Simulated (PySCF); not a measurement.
**NMR shielding calculation, with input and output: C$_{4}$H$_{7}$FS**

- system: C$_{4}$H$_{7}$FS
- method: GIAO LDA/6-31++G** NMR shielding, non-relativistic, gas phase (PySCF 2.14.0)

The geometry comes from this level: GFN2-xTB. Figures and captions count atoms from 1; the log counts them from 0 in places.

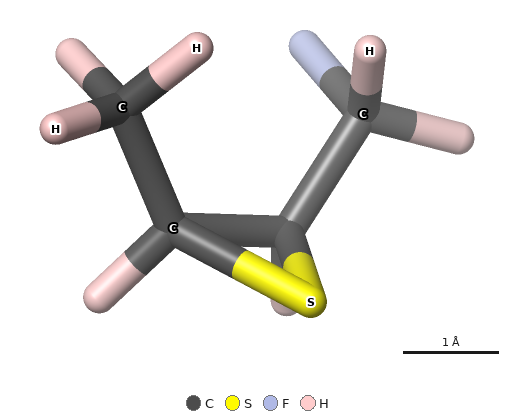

Figure 1. The input geometry (stick view, seen at a tilt).

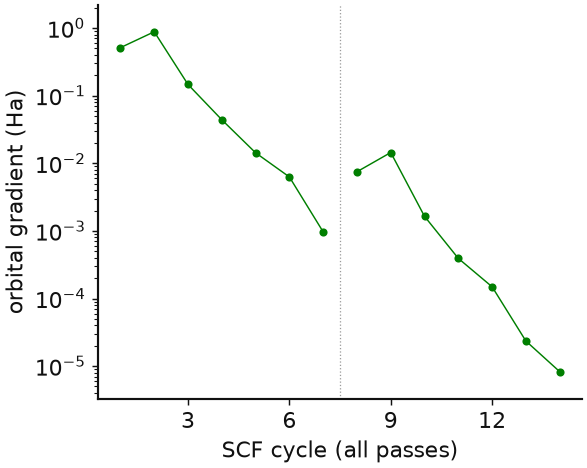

Figure 2. Convergence of the self-consistent field: orbital gradient against the SCF cycle. The dotted line marks the change from a coarse to the final integration grid. The first 7 cycles use a coarse grid, the final grid takes over at cycle 8, and the field converges after 14 cycles in all.

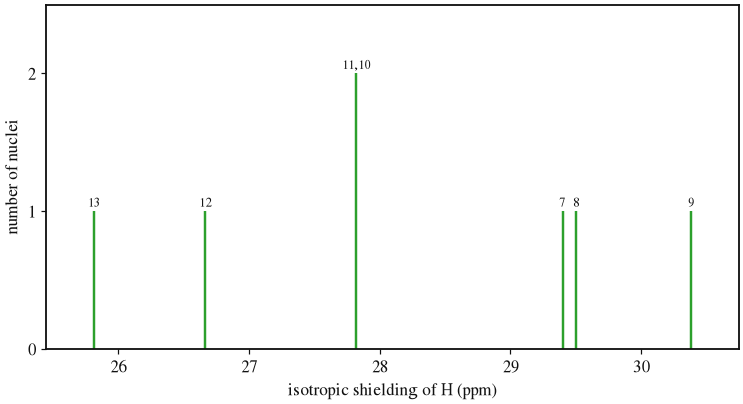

Figure 3. Isotropic shieldings of the hydrogen nuclei in this fixed geometry, labelled by atom number; shielding grows to the right, so chemical shift grows to the left. The least shielded is H13 (25.8 ppm), the most shielded H9 (30.4 ppm).

These pictures come from the run below.

### Input file
```
{"job": {"kind": "nmr", "xc": "LDA", "basis": "6-31++G**", "pop": false}, "charge": 0, "multiplicity": 1}
C      1.514859     0.520851     0.288203
C      0.761227    -0.756675     0.047253
S      0.240971    -1.162013    -1.642083
C     -0.713031    -0.791139    -0.157875
C     -1.539190     0.468983    -0.185713
F     -1.798762     0.887073     1.099166
H      1.356890     0.843965     1.316723
H      2.579193     0.359877     0.131974
H      1.188729     1.311661    -0.381760
H      1.178542    -1.613811     0.568002
H     -1.243589    -1.644402     0.255496
H     -1.022281     1.287485    -0.693892
H     -2.507947     0.288632    -0.663223
```

The first line tells a small driver script what to run in PySCF; the rest is the geometry in Å.

Command:
```bash
OMP_NUM_THREADS=1 python <driver script> task.json out
```

### The program's output
```
coarse grid: 11400 points
cycle   1  E = -651.1580663044  dE =  5.712e-01  |g| = 5.124e-01  |ddm| = 7.781e+00
cycle   2  E = -651.0531404036  dE =  1.049e-01  |g| = 8.799e-01  |ddm| = 4.848e+00
cycle   3  E = -651.2174888510  dE = -1.643e-01  |g| = 1.461e-01  |ddm| = 2.974e+00
cycle   4  E = -651.2226524289  dE = -5.164e-03  |g| = 4.398e-02  |ddm| = 9.577e-01
cycle   5  E = -651.2231404646  dE = -4.880e-04  |g| = 1.428e-02  |ddm| = 1.468e-01
cycle   6  E = -651.2231791011  dE = -3.864e-05  |g| = 6.272e-03  |ddm| = 5.353e-02
cycle   7  E = -651.2231883759  dE = -9.275e-06  |g| = 9.662e-04  |ddm| = 4.525e-02
final grid: 105792 points
cycle   8  E = -651.1757076844  dE = -3.135e-05  |g| = 7.487e-03  |ddm| = 1.653e-01
cycle   9  E = -651.1756756301  dE =  3.205e-05  |g| = 1.442e-02  |ddm| = 3.969e-02
cycle  10  E = -651.1757191485  dE = -4.352e-05  |g| = 1.639e-03  |ddm| = 4.137e-02
cycle  11  E = -651.1757198375  dE = -6.890e-07  |g| = 3.920e-04  |ddm| = 1.049e-02
cycle  12  E = -651.1757198699  dE = -3.245e-08  |g| = 1.490e-04  |ddm| = 1.240e-03
cycle  13  E = -651.1757198750  dE = -5.093e-09  |g| = 2.351e-05  |ddm| = 6.335e-04
cycle  14  E = -651.1757198752  dE = -1.276e-10  |g| = 8.285e-06  |ddm| = 2.961e-04
converged SCF energy = -651.1757198752

GIAO shielding tensors (ppm)
atom      isotropic    diamagn.    paramagn.     s11        s22        s33       span
  0 C      178.646     244.462     -65.815    158.667    175.956    201.315     42.648
  1 C      156.114     260.908    -104.794    120.480    168.469    179.395     58.916
  2 S      662.634    1043.726    -381.092    247.710    718.460   1021.732    774.022
  3 C      155.980     258.420    -102.440    121.122    168.498    178.320     57.198
  4 C      108.782     237.463    -128.681     67.054     90.786    168.505    101.451
  5 F      399.957     466.833     -66.877    353.054    385.588    461.228    108.174
  6 H       29.400      28.529       0.871     24.309     26.854     37.037     12.728
  7 H       29.501      28.260       1.241     24.970     27.110     36.424     11.453
  8 H       30.379      27.403       2.976     25.543     29.468     36.125     10.582
  9 H       27.845      28.906      -1.061     20.924     25.769     36.843     15.918
 10 H       27.796      28.237      -0.441     21.482     25.307     36.599     15.117
 11 H       26.666      26.425       0.241     23.099     27.472     29.426      6.327
 12 H       25.815      26.937      -1.121     20.414     27.285     29.747      9.333
```

### Results in brief

| quantity | value |
| --- | --- |
| outcome | converged |
| total energy | −651.175720 hartree |
| HOMO | −5.66 eV |
| LUMO | −1.27 eV |
| dipole moment | 0.70 D |
| isotropic shielding, C | 108.8 to 178.6 ppm |
| isotropic shielding, S | 662.6 ppm |
| isotropic shielding, F | 400.0 ppm |
| isotropic shielding, H | 25.8 to 30.4 ppm |
| hardware | 1 CPU thread, shared host |
| wall time | 20 s |
| peak memory | 0.65 GiB |

### Notes

Settings chosen away from the usual ones: LDA/6-31++G**.

Hardware used: one thread of Arm Neoverse V1. The machine was shared with other jobs.
